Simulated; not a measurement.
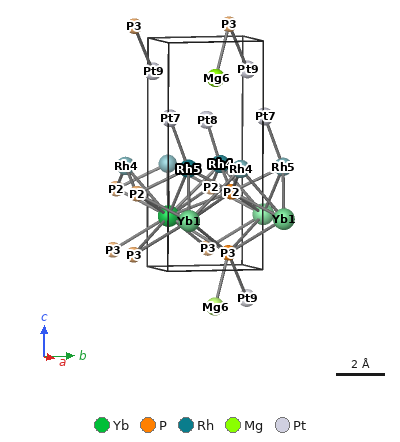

*The input geometry (ball-and-stick view of the cell of the calculation, seen at an oblique angle; neighbours outside the cell are drawn fainter; atoms are numbered from 1 in the order of the input).*

**Density-of-states calculation of YbMgPt3Rh2P2**

The run: density-of-states calculation of YbMgPt3Rh2P2 (interface cell, 9 atoms in the cell). Method and program: DFT with PBE, PAW plane waves, no spin polarisation.

The structure is a generated stack of layers. Figures and captions count atoms from 1; the log counts them from 0 in places.

The input
```yaml
crystal:
  lattice:
    - [3.92192, 0.032384, 0.026241]
    - [0.033063, 4.089759, 0.016054]
    - [0.065741, 0.039393, 9.682052]
  atoms:
    - { symbol: Yb, position: [0.255941, 0.167754, 0.22471] }
    - { symbol: P, position: [0.743681, 0.724359, 0.337096] }
    - { symbol: P, position: [0.809755, 0.678968, 0.071399] }
    - { symbol: Rh, position: [0.269703, 0.707844, 0.448216] }
    - { symbol: Rh, position: [0.787292, 0.258688, 0.442783] }
    - { symbol: Mg, position: [0.934958, 0.513386, 0.840856] }
    - { symbol: Pt, position: [0.887935, 0.040887, 0.667127] }
    - { symbol: Pt, position: [0.400318, 0.533331, 0.645882] }
    - { symbol: Pt, position: [0.398853, 0.964678, 0.862934] }
kpoints:
  mp_grid: { grid: [5, 5, 2], shift: [0.0, 0.5, 0.0] }
magnetization:
  spin_polarized: false
scf:
  occupations: { method: gaussian, width: 0.1211 }
  lower_state_search: "off"
  max_iter: 200
hamiltonian:
  pseudopotentials: { kind: paw }
  xc: pbe
basis:
  ecutwfc: 420
  fft_grid_basis: typed
output:
  forces: true
  stress: true
  eigenvalues: true
  populations: true
  elf: true
  write_potential: true
  volumetric_format: npy
  dos:
    e_range: [-12, 8]
    de: 0.05
    projected: { site_lists: { Mg: [Mg], P: [P], Pt: [Pt], Rh: [Rh], Yb: [Yb] } }
  write_density: true
checkpoint:
  read: saved_state
```

Hardware: 2 threads of Arm Neoverse N1, 90 GiB of memory available, shared host.

Launch command:
```bash
dft run input.yaml --threads 2 --pin off --max-ram 2560MiB --backend cpu --events-out ev --progress --plain --runs-dir out
```

Log
```
Warning: checkpoint.read: basis.xc_grid differs: saved 1, current 2 (points along each axis for each point of the dense box; where the key is left out runs that use forces, runs that use the stress, dielectric runs by a finite field, finite-displacement phonons, runs of phonons.displacement_patterns under a GGA or a meta-GGA, phonons by method: dfpt, dielectric runs by the response, runs on support functions, runs on PAW files under a meta-GGA or a hybrid on one, runs at kind: all_electron or under a hybrid on a GGA, runs under a text's formulas of a gradient, and runs on PAW files that evaluate rPW86 or Becke's exchange or LYP's correlation can take a finer level, which can go by the root key accuracy; a number is taken as typed: the saved number, typed, holds this deck to the state's level, where the deck is accepted there); the SCF iterates at this deck's level from the saved density; a trajectory continued from that state goes on on another energy surface; basis.xc_grid: 1, typed and accepted, keeps it on the saved one
Yb: projections on atomic orbitals take those of the free atom [Kr 4d10] 4f14 5s2 5p6 5d0 6s2, of charge +0.00 (hamiltonian.pseudopotentials.projection_atoms); the dataset's partial waves leave at most 1.5e-4 of an orbital's norm unspanned inside its sphere
Engine: dft, aarch64-unknown-linux-gnu
Pseudopotentials: kind: paw
Pseudopotential: Yb, paw, valence charge 24, recommended cutoff 420 eV (normal), Yb.paw
Pseudopotential: P, paw, valence charge 5, recommended cutoff 420 eV (normal), P.paw
Pseudopotential: Rh, paw, valence charge 17, recommended cutoff 420 eV (normal), Rh.paw
Pseudopotential: Mg, paw, valence charge 10, recommended cutoff 420 eV (normal), Mg.paw
Pseudopotential: Pt, paw, valence charge 18, recommended cutoff 420 eV (normal), Pt.paw
Functional definition: PBE
  parameter kappa = 0.804
  parameter beta = 0.06672455060314922
  exchange = pbe_x(kappa = kappa, mu = beta*pi^2/3)
  correlation = pbe_c(beta = beta)
Crystal: 9 atoms, lattice volume = 155.277 Å³
Basis set: ecut = 420 eV, 3049 PW (Γ), exchange–correlation on 54×60×144 points (8 copies of the dense FFT grid, shifted against one another)
Bands: 80, of which v1, the nominal top of the filled ones, is band 66 counted from 1 (65 counted from 0)
Symmetry: 1 space group operations
Space group: P1 (ITA 1), of the structure as read, at distance tolerance 5.4e-5 Å
k-points: 26 of 50 (time reversal used)
Non-local potential: Yb, projectors of the file, l = 0: 3, l = 1: 2, l = 2: 2, l = 3: 3
Non-local potential: P, projectors of the file, l = 0: 2, l = 1: 2, l = 2: 2
Non-local potential: Rh, projectors of the file, l = 0: 3, l = 1: 2, l = 2: 2, l = 3: 1
Non-local potential: Mg, projectors of the file, l = 0: 3, l = 1: 2, l = 2: 1
Non-local potential: Pt, projectors of the file, l = 0: 3, l = 1: 2, l = 2: 2, l = 3: 1
PAW form: soft (Blöchl's): semilocal exchange-correlation on the pseudo side does not see the compensation charge
PAW one-centre angular grid: Yb, 590 points (default); XC on 64 Gauss nodes
PAW one-centre angular grid: P, 110 points (default); XC on 64 Gauss nodes
PAW one-centre angular grid: Rh, 590 points (default); XC on 64 Gauss nodes
PAW one-centre angular grid: Mg, 110 points (default); XC on 64 Gauss nodes
PAW one-centre angular grid: Pt, 590 points (default); XC on 64 Gauss nodes
Initial density: read from a saved state, or passed on in memory by an earlier SCF of this step, an earlier step, the calling program or the single point that the run made first
Initial wavefunctions: pseudopotential atomic-orbital guess
Functional: x = pbe(κ = 0.804, μ = 0.2195149727645171), c = pbe(β = 0.06672455060314922)
iter 1 solved again at ethr=1.52e-5 eV; its pass at ethr=3.10e-3 eV (dr2=2.01e-2 eV) is discarded
SCF iter   1: F=—  HF=-67605.383207 eV  |F-HF|=—  |Δ(HF+E_count)|=         —  Δρ=2.41e-3  dr2=1.98e-2  ethr=1.52e-5  ⟨swp⟩=2.7  Hψ=12587  notcnv=0
preconditioner: auto → Kerker (q_TF=auto, 2.655 Å⁻¹)  [metal: Δε(μ)=0.011 eV  Ē_g=8.158 eV  σ=0.121 eV  W_gap=0.05  n_scr=56 (ndim 8)  ℏωp=27.0 eV  f_vac=0.001  D(μ)=10.24/eV (n_scr^D=102)]
SCF iter   2: F=—  HF=-67605.385728 eV  |F-HF|=—  |Δ(HF+E_count)|=   2.52e-3  Δρ=1.22e-3  dr2=7.74e-3  ethr=1.50e-5  ⟨swp⟩=1.0  Hψ=2080  notcnv=0
SCF iter   3: F=—  HF=-67605.386536 eV  |F-HF|=—  |Δ(HF+E_count)|=   8.08e-4  Δρ=2.39e-4  dr2=5.34e-4  ethr=5.87e-6  ⟨swp⟩=1.1  Hψ=2082  notcnv=0
SCF iter   4: F=—  HF=-67605.386569 eV  |F-HF|=—  |Δ(HF+E_count)|=   3.36e-5  Δρ=1.75e-4  dr2=6.23e-5  ethr=4.04e-7  ⟨swp⟩=2.2  Hψ=3150  notcnv=0
SCF iter   5: F=—  HF=-67605.386548 eV  |F-HF|=—  |Δ(HF+E_count)|=   2.17e-5  Δρ=7.14e-5  dr2=1.99e-5  ethr=4.72e-8  ⟨swp⟩=2.0  Hψ=3460  notcnv=0
SCF iter   6: F=—  HF=-67605.386545 eV  |F-HF|=—  |Δ(HF+E_count)|=   2.29e-6  Δρ=3.74e-5  dr2=4.47e-6  ethr=1.51e-8  ⟨swp⟩=2.0  Hψ=3210  notcnv=0
SCF iter   7: F=—  HF=-67605.386545 eV  |F-HF|=—  |Δ(HF+E_count)|=   7.96e-7  Δρ=1.91e-5  dr2=1.13e-6  ethr=3.39e-9  ⟨swp⟩=2.0  Hψ=3472  notcnv=0
SCF iter   8: F=—  HF=-67605.386544 eV  |F-HF|=—  |Δ(HF+E_count)|=   2.08e-7  Δρ=9.87e-6  dr2=1.93e-7  ethr=8.59e-10  ⟨swp⟩=2.0  Hψ=3561  notcnv=0
SCF iter   9: F=-67605.386544 eV  HF=-67605.386544 eV  |F-HF|=1.63e-8  |Δ(HF+E_count)|=   1.27e-8  Δρ=3.97e-6  dr2=3.80e-8  ethr=7.58e-11  ⟨swp⟩=10.5  Hψ=17004  notcnv=0
SCF 1 converged in 9 iterations: F = -67605.386544 eV  dr2 = 3.80e-8
  greatest PAW one-centre occupation: 1.000 electrons in one spin orbital (limit 2), on the Pt atom at site 7 (counted from 0), in its partial waves of l = 0
```

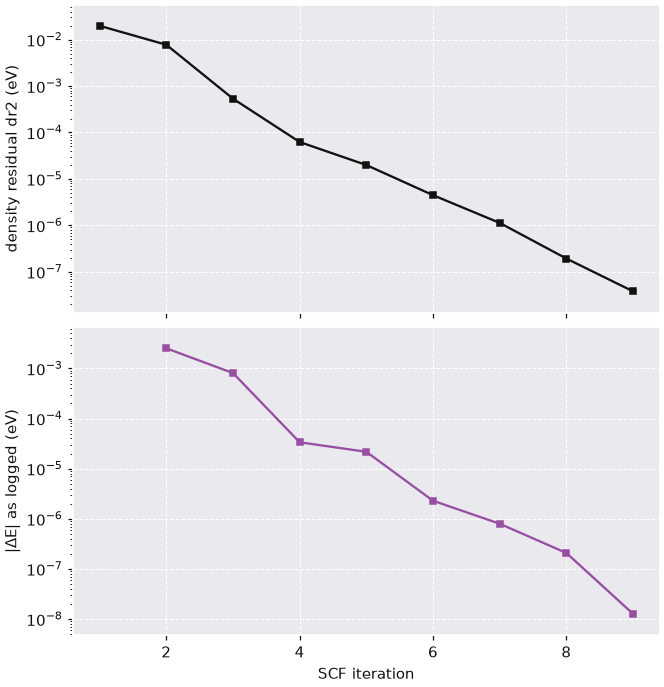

*Convergence of the self-consistent field: density residual dr2 and size of the energy change against the SCF iteration.*

The residual falls at every step.

```
SCF converged after 9 iterations
Free energy (F): -67605.386544 eV
Harris-Foulkes:  -67605.386544 eV  (|F-HF|=1.63e-8)
Internal energy: -67605.310793 eV  (E = F + TS)
E sigma→0 (E₀):  -67605.348669 eV
Entropy (-TS):   -0.075751 eV (-8.417 meV/atom)
Fermi energy:    15.653491 eV
--- Per-component energies (eV) ---
  E_band       = -1223.709875
  E_kinetic    = 3660.949910
  E_local      = -21775.349651  (includes V_loc(G=0)·N_el)
  E_nonlocal   = 2015.135048
  E_hartree    = 9022.348477
  E_xc         = -1553.578756
  E_vxc        = -1840.092801  (∫ρ·V_xc dr)
  E_paw        = -44317.999989  (= ΣΔE_a)
  E_vpaw       = -1329.047722  (= ΣTr[D̂ρ^β])
  E_aug_tail   = 0.002345  (compensation charges beyond the density's cutoff)
  E_ewald      = -14656.818177
  E_smearing   = -0.075751  (= −TS)
  E_closure    = 0.000000  (closes the sum)
  Σ components = -67605.386544   (vs F -67605.386544, Δ=0.00e0)
--- Forces (eV/Å), atoms counted from 1 ---
  atom   1  Yb     0.31443230     0.66091430    -2.22881242
  atom   2  P      1.66563512     1.33835634    -2.30411739
  atom   3  P     -0.74661018     1.43717165     1.19107885
  atom   4  Rh    -3.63093720     4.35240568    -7.99193960
  atom   5  Rh    -1.01868545    -1.86170697    -2.19246317
  atom   6  Mg    -0.31591425    -0.75039048    -0.05971893
  atom   7  Pt     0.86260834    -1.52893611     2.52452209
  atom   8  Pt     2.44398299    -3.49163428     9.71103949
  atom   9  Pt     0.42547941    -0.15609130     1.35037917
  max |Σ_I F_I| component: 8.88e-5 eV/Å
--- Stress (GPa, compression-positive) ---
        4.829472      -2.829979       1.991487
       -2.829981       5.909771      -9.725340
        1.991489      -9.725339      31.371657
  P = ⅓ Tr σ = 14.0370 GPa (140.370 kbar)
--- Band table (eV; the first three rows and the last of 26) ---
  k-point 0: bands = ["-82.7967", "-82.4917", "-82.0141", "-63.3427", "-62.7832", "-59.2715", "-37.5536", "-36.9990", "-36.8961", "-36.8635", "-36.6977", "-36.6278", "-36.3050", "-36.2713", "-36.1880", "-35.6099", "-31.5033", "-31.3955", "-31.0848", "-30.8985", "-30.6854", "-30.5345", "-26.0419", "-26.0262", "-26.0226", "-7.9683", "-7.9039", "-7.8761", "3.0532", "5.5650", "7.7503", "8.9959", "9.3719", "9.6209", "9.9788", "10.0587", "10.3126", "10.6128", "10.8836", "11.2174", "11.4085", "11.7689", "12.0300", "12.6119", "12.8614", "12.9886", "13.1904", "13.3595", "13.6876", "13.8717", "14.3049", "14.3594", "14.5403", "14.7347", "14.8516", "14.9506", "15.1966", "15.2622", "15.2810", "15.2937", "15.3258", "15.3491", "15.4098", "15.5577", "15.6098", "15.7516", "16.0050", "16.3916", "17.3060", "17.5608", "17.9673", "18.4267", "19.4142", "19.7573", "20.0466", "20.6071", "21.1614", "21.4980", "21.7839", "21.9041"]
  k-point 1: bands = ["-82.7967", "-82.4917", "-82.0141", "-63.3427", "-62.7832", "-59.2715", "-37.5536", "-36.9990", "-36.8961", "-36.8635", "-36.6977", "-36.6278", "-36.3050", "-36.2713", "-36.1880", "-35.6099", "-31.5033", "-31.3955", "-31.0848", "-30.8985", "-30.6854", "-30.5345", "-26.0419", "-26.0262", "-26.0226", "-7.9684", "-7.9039", "-7.8762", "3.0621", "5.4946", "7.9694", "8.9871", "9.2915", "9.5972", "9.9074", "10.2125", "10.3066", "10.4778", "10.9453", "11.2653", "11.4309", "11.6113", "11.7879", "12.4622", "12.8027", "13.0546", "13.1383", "13.3218", "13.7196", "14.2642", "14.3346", "14.4692", "14.6432", "14.8123", "14.9762", "15.0313", "15.1453", "15.2404", "15.2921", "15.3233", "15.3585", "15.3923", "15.4439", "15.5270", "15.6905", "15.7548", "15.9741", "16.4446", "17.0563", "17.5312", "17.7432", "18.2028", "19.1722", "19.7436", "20.0081", "20.6692", "21.1147", "21.4715", "21.7673", "22.0407"]
  k-point 2: bands = ["-82.7965", "-82.4918", "-82.0141", "-63.3422", "-62.7836", "-59.2715", "-37.5528", "-36.9809", "-36.8884", "-36.8637", "-36.7138", "-36.6418", "-36.3047", "-36.2706", "-36.1887", "-35.6091", "-31.5026", "-31.3889", "-31.0571", "-30.9240", "-30.6933", "-30.5410", "-26.0417", "-26.0263", "-26.0233", "-8.0051", "-7.9016", "-7.8808", "3.4223", "5.7961", "8.4300", "9.2677", "9.3845", "9.8138", "10.1201", "10.3125", "10.5876", "10.8134", "10.8741", "11.3379", "11.4622", "11.6904", "12.0380", "12.3356", "12.5220", "12.6529", "12.7856", "13.0771", "13.3296", "13.6221", "13.7998", "13.9726", "14.3063", "14.4450", "14.5837", "14.7215", "14.9194", "15.0375", "15.2284", "15.2567", "15.2962", "15.3027", "15.3251", "15.3517", "15.3725", "15.6381", "15.8428", "15.9713", "16.4188", "17.7215", "18.2695", "18.8171", "19.3201", "20.0040", "20.4540", "20.8306", "20.9904", "21.2705", "22.0261", "22.3814"]
  k-point 25: bands = ["-82.7965", "-82.4918", "-82.0142", "-63.3417", "-62.7841", "-59.2715", "-37.5520", "-36.9689", "-36.8942", "-36.8672", "-36.7270", "-36.6406", "-36.3058", "-36.2667", "-36.1879", "-35.6075", "-31.5013", "-31.4001", "-31.0175", "-30.9598", "-30.6955", "-30.5390", "-26.0417", "-26.0276", "-26.0228", "-8.0157", "-7.9514", "-7.8688", "3.6979", "6.0376", "9.0538", "9.3952", "9.7475", "9.9791", "10.1171", "10.3325", "10.5786", "10.7002", "11.0834", "11.3483", "11.4197", "11.7059", "11.9849", "12.2028", "12.3849", "12.5275", "12.8900", "12.9925", "13.0214", "13.3749", "13.6363", "13.9110", "14.0028", "14.2811", "14.4283", "14.5452", "14.7283", "14.9199", "15.1885", "15.2451", "15.2943", "15.3066", "15.3272", "15.3395", "15.3857", "15.5049", "15.6394", "16.1650", "16.5253", "17.4933", "18.1749", "18.8535", "19.5164", "19.8185", "20.2585", "20.5304", "20.8242", "21.3140", "21.7453", "22.2764"]
--- Löwdin populations: 9 sites ---
  site symbol       q [e]
     0     Yb     24.1876
     1      P      4.6820
     2      P      5.4089
     3     Rh     16.8722
     4     Rh     16.9595
     5     Mg      8.7557
     6     Pt     18.0459
     7     Pt     17.9578
     8     Pt     18.1831
  spilling = 0.007177 (of n_electrons = 132.000000)
```

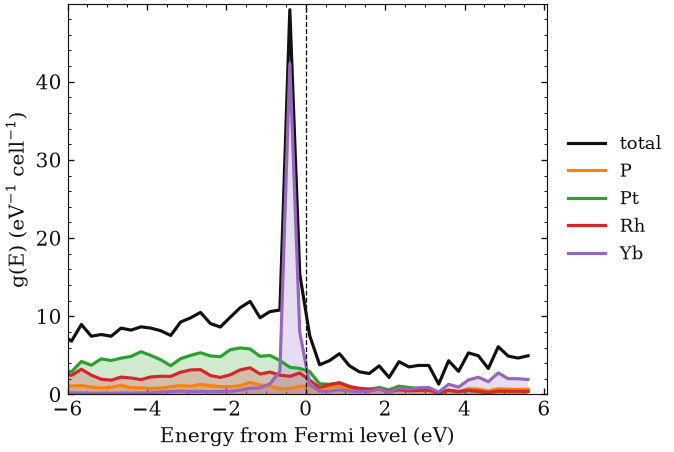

*Density of states (projected on Löwdin-orthogonalised atomic shells), with energies from the Fermi level.*

There are states at the Fermi level: a metal at this level of theory.

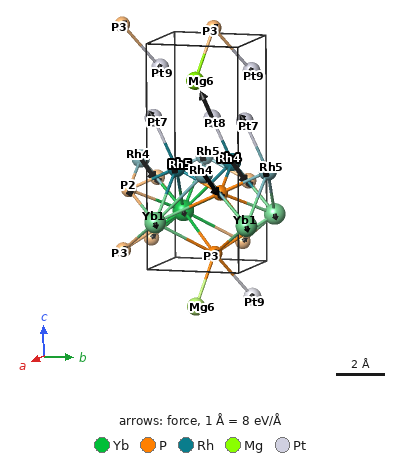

*Forces on the atoms as black arrows (ball-and-stick view of the cell of the calculation, seen slightly off an axis; neighbours outside the cell are drawn fainter; atoms are numbered from 1 in the order of the input).*

The largest act on Pt8 (10.61 eV/Å); Rh4 (9.80 eV/Å). The geometry is not a stationary point of this energy.

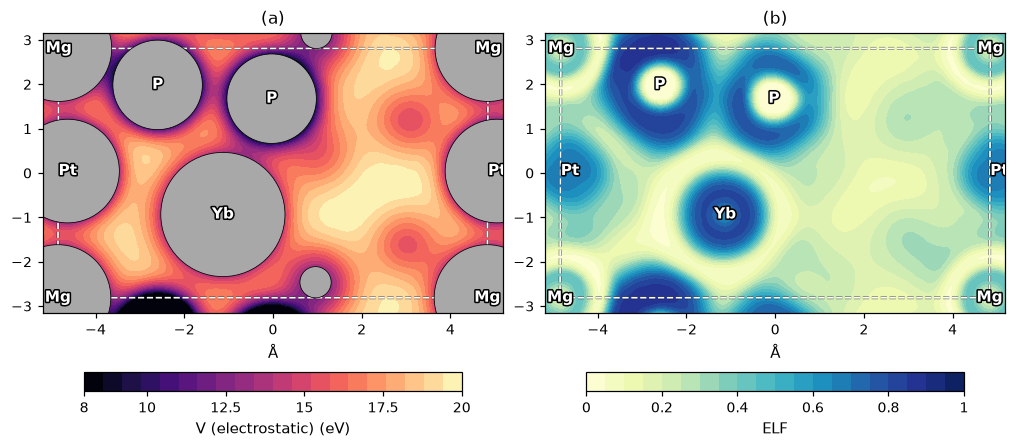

*(a) electrostatic potential energy of an electron; (b) electron localisation function on the (110) plane of the calculation cell. Grey discs, where drawn, cover atomic cores.*

Atoms in the plane: Yb, P, Mg and Pt. Mg–P (2.38 Å): the ELF is about 0.65 at the midpoint. P–Pt (2.83 Å): the ELF peaks at about 0.80 in the valence shell of P, 0.8 Å from its nucleus, and drops to about 0.25 between the two atoms. Yb–P (2.84 Å): the ELF is about 0.20 at the midpoint (a polar contact without a shared pair, in a metal). The strong features right at Yb and Pt lie inside the PAW spheres (semicore, d or f shells) and say nothing about bonding. Outside the cores the potential energy rises away from the atoms and is highest about 2.0 Å from the nearest atoms; outside the discs it spans about 12 eV, and its zero is arbitrary. In a PAW calculation such maps are meaningful between the atoms, not at the nuclei.

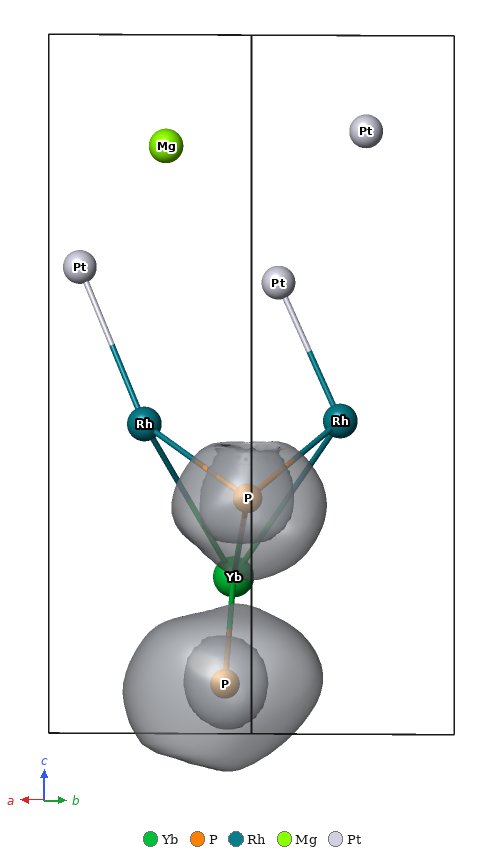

*Isosurface of the electron localisation function at 0.65 (grey), seen along [110]. Core shells and regions of very low density are left out. Sticks mark near contacts. The outline is the calculation cell.*

Along the contacts the grid gives the following. Pt–Rh (2.10 Å): the ELF is about 0.30 at the midpoint; no localised pair between them. P–Rh (2.14 Å): the ELF is about 0.45 at the midpoint.

Results in brief

| quantity | value |
| --- | --- |
| outcome | converged |
| electrons treated | 132 |
| free energy | −67605.3865 eV |
| Fermi energy | 15.653 eV |
| electronic character | metal |
| largest force (length of the vector) | 10.605 eV/Å |
| wall time | 56 s (CPU time 1.8 min) |
| peak memory | 0.65 GiB |

Notes

Spin–orbit coupling is left out, which matters for Pt.
